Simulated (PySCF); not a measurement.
Geometry relaxation of TiO$_{2}$ (charge +1)

- system: TiO$_{2}$, charge +1, multiplicity 2
- method: HF/6-31G*, UHF (PySCF 2.14.0)

The atoms were displaced at random from an optimised geometry. The geometry is that of the parent species in another charge or spin state. Figures and captions count atoms from 1; the log counts them from 0 in places.

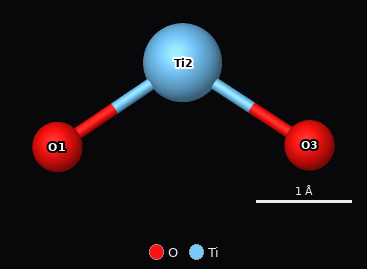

The starting structure (ball-and-stick view, seen at a tilt; atoms are numbered from 1 in the order of the input). Sticks mark near contacts. Bond lengths as drawn: O–Ti 1.60 to 1.62 Å.

**Input (calc.py)**
```python
import numpy
from pyscf import gto, symm
from pyscf.hessian import thermo
from pyscf.geomopt.geometric_solver import kernel as optimise

mol = gto.Mole()
mol.atom = 'input.xyz'
mol.basis = '6-31g*'
mol.max_memory = 1860
mol.spin = 1
mol.verbose = 3
mol.charge = 1
mol.build()

mf = mol.UHF()
mf.conv_tol = 1e-10
mf = mf.newton()
converged, mol_eq = optimise(mf, maxsteps=80)
print('converged:', converged)
print(mol_eq.tostring())

mf.reset(mol_eq)
mol = mol_eq
mf.kernel()
e_tot = mf.e_tot
print(f'total energy: {e_tot:.8f} hartree')
hess = mf.Hessian().kernel()
modes = thermo.harmonic_analysis(mol, hess)
print('frequencies (1/cm)', numpy.round(modes['freq_wavenumber'], 1))
symm.geom.TOLERANCE = 1e-3  # for the symmetry number
th = thermo.thermo(mf, modes['freq_au'], 298.15, 101325)
thermo.dump_thermo(mol, th)
```

**File input.xyz**
```
3
O2Ti
O      0.883766     0.952274     0.397747
Ti     0.127563    -0.459159     0.331684
O     -1.067662    -0.428581    -0.755703
```

Launch command:
```bash
OMP_NUM_THREADS=1 python calc.py
```

**Output**
```
#|     Arguments passed to driver run_optimizer():      |#
customengine              <pyscf.geomopt.geometric_solver.PySCFEngine object>
maxiter                   80
----------------------------------------------------------
Custom engine selected.
Bonds will be generated from interatomic distances less than 1.20 times sum of covalent radii
9 internal coordinates being used (instead of 9 Cartesians)
Internal coordinate system (atoms numbered from 1):
Distance 1-2
Distance 2-3
Angle 1-2-3
Translation-X 1-3
Translation-Y 1-3
Translation-Z 1-3
Rotation-A 1-3
Rotation-B 1-3
Rotation-C 1-3
<class 'geometric.internal.Distance'> : 2
<class 'geometric.internal.Angle'> : 1
<class 'geometric.internal.TranslationX'> : 1
<class 'geometric.internal.TranslationY'> : 1
<class 'geometric.internal.TranslationZ'> : 1
<class 'geometric.internal.RotationA'> : 1
<class 'geometric.internal.RotationB'> : 1
<class 'geometric.internal.RotationC'> : 1
> ===== Optimization Info: ====
> Job type: Energy minimization
> Maximum number of optimization cycles: 80
> Initial / maximum trust radius (Angstrom): 0.100 / 0.300
> Convergence Criteria:
> Will converge when all 5 criteria are reached:
>  |Delta-E| < 1.00e-06
>  RMS-Grad  < 3.00e-04
>  Max-Grad  < 4.50e-04
>  RMS-Disp  < 1.20e-03
>  Max-Disp  < 1.80e-03
> === End Optimization Info ===

Geometry optimization cycle 1
Cartesian coordinates (Angstrom)
 Atom        New coordinates             dX        dY        dZ
   O   0.883766   0.952274   0.397747    0.000000  0.000000  0.000000
  Ti   0.127563  -0.459159   0.331684    0.000000  0.000000  0.000000
   O  -1.067662  -0.428581  -0.755703    0.000000  0.000000  0.000000

WARN: Mole.unit (angstrom) is changed to Bohr

WARN: HOMO -0.480616388864555 >= LUMO -0.480616388864555

converged SCF energy = -997.756007610799  <S^2> = 1.2658741  2S+1 = 2.4624168
--------------- SecondOrderUHF_Scanner gradients ---------------
         x                y                z
0 O    -0.0319845226    -0.0689796035     0.0012400734
1 Ti    -0.0191836771     0.0761607863    -0.0503440898
2 O     0.0511681997    -0.0071811828     0.0491040163
----------------------------------------------
cycle 1: E = -997.756007611  dE = -997.756  norm(grad) = 0.139881
Step    0 : Gradient = 8.076e-02/9.329e-02 (rms/max) Energy = -997.7560076108
Hessian Eigenvalues: 5.00000e-02 5.00000e-02 5.00000e-02 ... 2.50000e-01 4.82192e-01 5.07167e-01

Geometry optimization cycle 2
Cartesian coordinates (Angstrom)
 Atom        New coordinates             dX        dY        dZ
   O   0.896854   0.992562   0.391996    0.013088  0.040288 -0.005751
  Ti   0.142411  -0.510195   0.367211    0.014848 -0.051036  0.035527
   O  -1.095598  -0.417834  -0.785480   -0.027936  0.010747 -0.029777
converged SCF energy = -997.772772865863  <S^2> = 1.513417  2S+1 = 2.6558743
--------------- SecondOrderUHF_Scanner gradients ---------------
         x                y                z
0 O    -0.0167757114    -0.0353108391     0.0002728626
1 Ti    -0.0064074383     0.0381955140    -0.0223604047
2 O     0.0231831497    -0.0028846750     0.0220875421
----------------------------------------------
cycle 2: E = -997.772772866  dE = -0.0167653  norm(grad) = 0.0675421
Step    1 : Displace = 5.065e-02/6.393e-02 (rms/max) Trust = 1.000e-01 (=) Grad = 3.900e-02/4.472e-02 (rms/max) E (change) = -997.7727728659 (-1.677e-02) Quality = 1.446
Hessian Eigenvalues: 5.00000e-02 5.00000e-02 5.00000e-02 ... 2.37272e-01 2.76938e-01 4.94810e-01

Geometry optimization cycle 3
Cartesian coordinates (Angstrom)
 Atom        New coordinates             dX        dY        dZ
   O   0.924117   1.033948   0.398508    0.027263  0.041385  0.006512
  Ti   0.149886  -0.546450   0.389687    0.007475 -0.036255  0.022476
   O  -1.130337  -0.422964  -0.814467   -0.034738 -0.005131 -0.028988
converged SCF energy = -997.777352728532  <S^2> = 1.6513953  2S+1 = 2.7578218
--------------- SecondOrderUHF_Scanner gradients ---------------
         x                y                z
0 O    -0.0024523062     0.0030963300    -0.0035496509
1 Ti     0.0030617642    -0.0080547984     0.0062526257
2 O    -0.0006094580     0.0049584684    -0.0027029747
----------------------------------------------
cycle 3: E = -997.777352729  dE = -0.00457986  norm(grad) = 0.0131839
Step    2 : Displace = 4.636e-02/5.000e-02 (rms/max) Trust = 1.414e-01 (+) Grad = 7.612e-03/1.065e-02 (rms/max) E (change) = -997.7773527285 (-4.580e-03) Quality = 0.916
Hessian Eigenvalues: 5.00000e-02 5.00000e-02 5.00000e-02 ... 2.15246e-01 3.38862e-01 4.94420e-01

Geometry optimization cycle 4
Cartesian coordinates (Angstrom)
 Atom        New coordinates             dX        dY        dZ
   O   0.950372   1.039538   0.419672    0.026255  0.005590  0.021164
  Ti   0.143141  -0.525077   0.374336   -0.006745  0.021373 -0.015352
   O  -1.149846  -0.449927  -0.820280   -0.019509 -0.026963 -0.005812
converged SCF energy = -997.778161491504  <S^2> = 1.6656337  2S+1 = 2.7681284
--------------- SecondOrderUHF_Scanner gradients ---------------
         x                y                z
0 O    -0.0023828884     0.0005530801    -0.0023818018
1 Ti     0.0013929900    -0.0037245441     0.0028707542
2 O     0.0009898984     0.0031714640    -0.0004889524
----------------------------------------------
cycle 4: E = -997.778161492  dE = -0.000808763  norm(grad) = 0.00685478
Step    3 : Displace = 3.187e-02/3.412e-02 (rms/max) Trust = 2.000e-01 (+) Grad = 3.958e-03/4.904e-03 (rms/max) E (change) = -997.7781614915 (-8.088e-04) Quality = 1.666
Hessian Eigenvalues: 5.00000e-02 5.00000e-02 5.00000e-02 ... 7.47337e-02 3.21347e-01 4.94899e-01

Geometry optimization cycle 5
Cartesian coordinates (Angstrom)
 Atom        New coordinates             dX        dY        dZ
   O   1.017150   1.056382   0.472361    0.066778  0.016845  0.052689
  Ti   0.127437  -0.475001   0.338457   -0.015704  0.050076 -0.035879
   O  -1.200920  -0.516847  -0.837090   -0.051075 -0.066920 -0.016810
converged SCF energy = -997.7790373466  <S^2> = 1.7085905  2S+1 = 2.798993
--------------- SecondOrderUHF_Scanner gradients ---------------
         x                y                z
0 O    -0.0000246988     0.0005469833    -0.0002599512
1 Ti    -0.0004126645    -0.0009555167     0.0000444881
2 O     0.0004373633     0.0004085334     0.0002154631
----------------------------------------------
cycle 5: E = -997.779037347  dE = -0.000875855  norm(grad) = 0.00136282
Step    4 : Displace = 7.944e-02/8.659e-02 (rms/max) Trust = 2.828e-01 (+) Grad = 7.868e-04/1.042e-03 (rms/max) E (change) = -997.7790373466 (-8.759e-04) Quality = 1.104
Hessian Eigenvalues: 5.00000e-02 5.00000e-02 5.00000e-02 ... 6.56762e-02 3.20369e-01 4.95468e-01

Geometry optimization cycle 6
Cartesian coordinates (Angstrom)
 Atom        New coordinates             dX        dY        dZ
   O   1.026074   1.058079   0.479642    0.008923  0.001697  0.007281
  Ti   0.125433  -0.467412   0.333357   -0.002004  0.007589 -0.005100
   O  -1.207840  -0.526133  -0.839272   -0.006919 -0.009286 -0.002182
converged SCF energy = -997.779052817682  <S^2> = 1.7136975  2S+1 = 2.8026398
--------------- SecondOrderUHF_Scanner gradients ---------------
         x                y                z
0 O     0.0001385997     0.0002876707    -0.0000004875
1 Ti    -0.0002868246    -0.0003296195    -0.0001144819
2 O     0.0001482249     0.0000419488     0.0001149694
----------------------------------------------
cycle 6: E = -997.779052818  dE = -1.54711e-05  norm(grad) = 0.000585608
Step    5 : Displace = 1.098e-02/1.181e-02 (rms/max) Trust = 3.000e-01 (+) Grad = 3.381e-04/4.517e-04 (rms/max) E (change) = -997.7790528177 (-1.547e-05) Quality = 1.083
Hessian Eigenvalues: 5.00000e-02 5.00000e-02 5.00000e-02 ... 6.20049e-02 3.16618e-01 4.85375e-01

Geometry optimization cycle 7
Cartesian coordinates (Angstrom)
 Atom        New coordinates             dX        dY        dZ
   O   1.026723   1.058041   0.480243    0.000649 -0.000039  0.000600
  Ti   0.125374  -0.466612   0.332956   -0.000059  0.000801 -0.000401
   O  -1.208429  -0.526895  -0.839471   -0.000590 -0.000762 -0.000199
converged SCF energy = -997.779053118333  <S^2> = 1.7140247  2S+1 = 2.8028733
--------------- SecondOrderUHF_Scanner gradients ---------------
         x                y                z
0 O     0.0000503733     0.0000819503     0.0000096472
1 Ti    -0.0001306044    -0.0000831553    -0.0000812236
2 O     0.0000802311     0.0000012050     0.0000715764
----------------------------------------------
cycle 7: E = -997.779053118  dE = -3.00651e-07  norm(grad) = 0.000226887
```

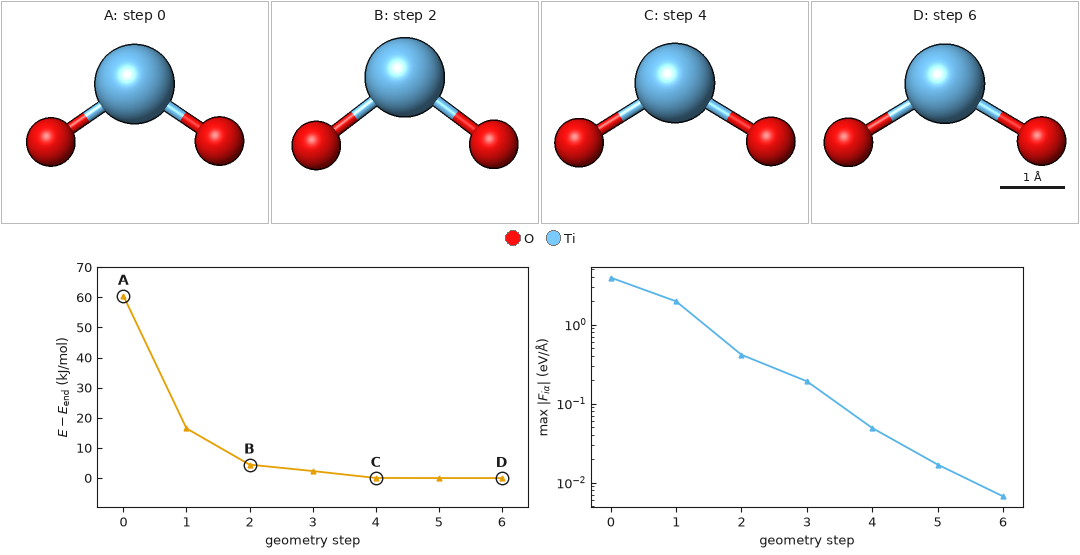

Frames of the relaxation (ball-and-stick view, seen on its broad side) above the curves, on which the letters mark them (steps are counted from 0).

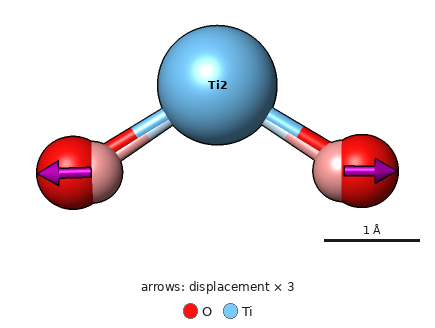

Start (faint) and end (solid) with the displacements as pink arrows, magnified 3 times (ball-and-stick view, seen on its broad side). The two geometries are laid on each other by the best rigid fit. The largest moves after the best rigid fit, 0.20 Å, are those of O1 and O3. By element the largest moves are O 0.20 Å, Ti 0.01 Å. Among the contacts that change: O1–Ti2 1.603 → 1.777 Å, Ti2–O3 1.616 → 1.777 Å. Among the angles that change: O1–Ti2–O3 111.1° → 117.7°. After 6 geometry steps the energy has fallen by 60.5 kJ/mol. Largest force component: 3.9 eV/Å at the start, 0.0067 eV/Å at the end. (Atoms are counted from 1 in the order of the input.)

```
Step    6 : Displace = 9.230e-04/9.940e-04 (rms/max) Trust = 3.000e-01 (=) Grad = 1.310e-04/1.748e-04 (rms/max) E (change) = -997.7790531183 (-3.007e-07) Quality = 1.202
Hessian Eigenvalues: 5.00000e-02 5.00000e-02 5.00000e-02 ... 6.20049e-02 3.16618e-01 4.85375e-01
Converged! =D

converged: True
O           1.02672253        1.05804052        0.48024250
Ti          0.12537385       -0.46661153        0.33295608
O          -1.20842938       -0.52689498       -0.83947058

WARN: HOMO -0.470000174671581 >= LUMO -0.470000174671581

converged SCF energy = -997.779053118286  <S^2> = 1.7140222  2S+1 = 2.8028715
total energy: -997.77905312 hartree
frequencies (1/cm) [159.2 779.2 812.1]
temperature 298.1500 [K]
pressure 101325.00 [Pa]
Rotational constants [GHz] 31.16463 6.83019 5.60235
Symmetry number 2
Zero-point energy (ZPE) 0.00399 [Eh]   10469.893 [J/mol]
                           tot       elec      trans        rot        vib
Entropy [J/mol/K]       272.566      5.763    163.376     90.950     12.477
Cv [J/mol/K]             38.370      0.000     12.472     12.472     13.427
Cp [J/mol/K]             46.684      0.000     20.786     12.472     13.427
Internal energy [J/mol]                      3718.434   3718.434  12536.469
Internal energy [Eh]   -997.77145  -997.77905
Enthalpy [J/mol]                             6197.391   3718.434  12536.469
Enthalpy [Eh]          -997.77050
Gibbs free energy [J/mol]                  -42513.174 -23398.294   8816.595
Gibbs free energy [Eh] -997.80145
```

**Trajectory as extended XYZ (Å, eV, eV/Å), 7 frames, from step=0 to step=6**
```
3
Properties=species:S:1:pos:R:3:forces:R:3 step=0 energy=-27150.32410
O     0.8838    0.9523    0.3977    1.6447   3.5471  -0.0638
Ti    0.1276   -0.4592    0.3317    0.9865  -3.9163   2.5888
O    -1.0677   -0.4286   -0.7557   -2.6312   0.3693  -2.5250
3
Properties=species:S:1:pos:R:3:forces:R:3 step=1 energy=-27150.78031
O     0.8969    0.9926    0.3920    0.8626   1.8158  -0.0140
Ti    0.1424   -0.5102    0.3672    0.3295  -1.9641   1.1498
O    -1.0956   -0.4178   -0.7855   -1.1921   0.1483  -1.1358
3
Properties=species:S:1:pos:R:3:forces:R:3 step=2 energy=-27150.90493
O     0.9241    1.0339    0.3985    0.1261  -0.1592   0.1825
Ti    0.1499   -0.5464    0.3897   -0.1574   0.4142  -0.3215
O    -1.1303   -0.4230   -0.8145    0.0313  -0.2550   0.1390
3
Properties=species:S:1:pos:R:3:forces:R:3 step=3 energy=-27150.92694
O     0.9504    1.0395    0.4197    0.1225  -0.0284   0.1225
Ti    0.1431   -0.5251    0.3743   -0.0716   0.1915  -0.1476
O    -1.1498   -0.4499   -0.8203   -0.0509  -0.1631   0.0251
3
Properties=species:S:1:pos:R:3:forces:R:3 step=4 energy=-27150.95077
O     1.0171    1.0564    0.4724    0.0013  -0.0281   0.0134
Ti    0.1274   -0.4750    0.3385    0.0212   0.0491  -0.0023
O    -1.2009   -0.5168   -0.8371   -0.0225  -0.0210  -0.0111
3
Properties=species:S:1:pos:R:3:forces:R:3 step=5 energy=-27150.95119
O     1.0261    1.0581    0.4796   -0.0071  -0.0148   0.0000
Ti    0.1254   -0.4674    0.3334    0.0147   0.0169   0.0059
O    -1.2078   -0.5261   -0.8393   -0.0076  -0.0022  -0.0059
3
Properties=species:S:1:pos:R:3:forces:R:3 step=6 energy=-27150.95120
O     1.0267    1.0580    0.4802   -0.0026  -0.0042  -0.0005
Ti    0.1254   -0.4666    0.3330    0.0067   0.0043   0.0042
O    -1.2084   -0.5269   -0.8395   -0.0041  -0.0001  -0.0037
```

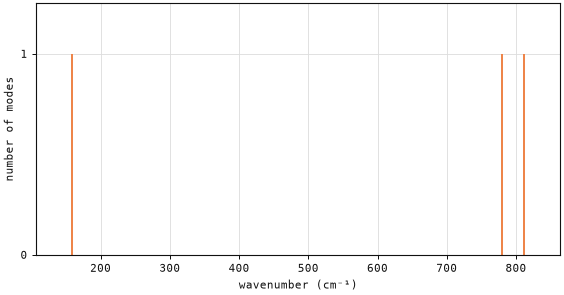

Harmonic vibrational wavenumbers from the force constants; neighbouring modes closer than 3 cm⁻¹ are counted in one stick. 3 modes from 159 to 812 cm⁻¹, none imaginary.

**Summary**

- outcome: converged
- total energy: −997.779053 hartree
- basis functions: 62
- ⟨S²⟩: 1.714
- zero-point energy: 0.003988 hartree
- wavenumbers, lowest and highest: 159 and 812 cm⁻¹
- hardware: 1 thread of Arm Neoverse V1, 24 GiB of memory available, shared host
- wall time: 70 s
- peak memory: 0.16 GiB

**Notes**

The record of the run, not the program, notes: spin contamination. ⟨S²⟩ is 1.71 against 0.75 for a pure state: the solution is spin-contaminated.
